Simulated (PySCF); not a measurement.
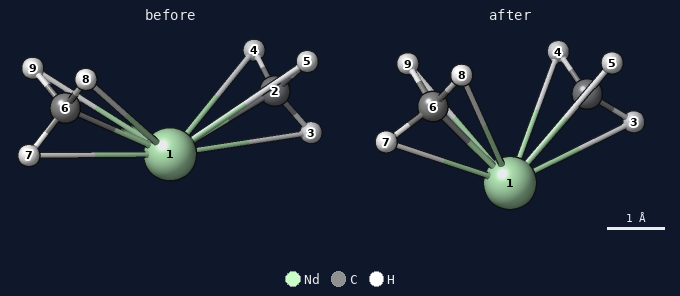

The structure of C2H6Nd (charge +2) before (left) and after (right) a relaxation, at one scale.

Style: ball-and-stick. Shown from a free direction.

Level of theory: RKS PBE0, Nd lcecp-2-SVP with ECP48, C def2-SVP, H def2-SVP; non-relativistic Hamiltonian with scalar-relativistic core potentials; density fitting in PySCF 2.14.0.

The input:
```
mol = gto.M(atom='''
Nd     0.00000    -0.00000    -0.17491
C      2.17000     0.00000     0.79619
H      2.92140     0.00000     0.00659
H      2.29170     0.89000     1.41359
H      2.29170    -0.89000     1.41359
C     -2.17000     0.00000     0.79619
H     -2.92140     0.00000     0.00659
H     -2.29170    -0.89000     1.41359
H     -2.29170     0.89000     1.41359''',
    basis={'Nd': 'lcecp-2-SVP', 'C': 'def2-SVP', 'H': 'def2-SVP'},
    ecp={'Nd': 'lcecp-2-SVP'},
    charge=2, spin=0)
mf = dft.RKS(mol, xc='PBE0')
mf.grids.atom_grid = (50, 194)  # f atoms: at least (60, 302), unpruned
mf = mf.density_fit()  # Nd AutoAux, C def2-universal-JKFIT, H def2-universal-JKFIT
mf.conv_tol = 1e-08; mf.max_cycle = 55
mf.kernel(dm0)
# quasi-Newton relaxation in Cartesian coordinates to a largest gradient under 0.00045 Eh/bohr, steps kept in the point group
```

Command:
```bash
OMP_NUM_THREADS=2 python run.py
```

**What changed between the two?**

The largest moves after the best rigid fit, 0.73 Å, are those of H4, H5, H8 and H9. Largest moves by element: H 0.73 Å, C 0.57 Å, Nd 0.51 Å. Among the contacts that change: Nd1–H3 2.927 → 2.718 Å, Nd1–C2 2.377 → 2.170 Å, Nd1–H4 2.927 → 2.784 Å, C2–H3 1.090 → 1.116 Å. Bond angles that change, for instance: C2–Nd1–C6 131.8° → 94.8°, Nd1–C2–H4 109.5° → 111.8°, Nd1–C2–H3 109.5° → 107.2°. Over 13 geometry steps the energy falls by 94.8 kJ/mol. The largest force component goes from 2.4 to 0.0077 eV/Å. The run took 51 s on 2 threads of Arm Neoverse V1, on a shared host, peak memory 0.92 GiB.
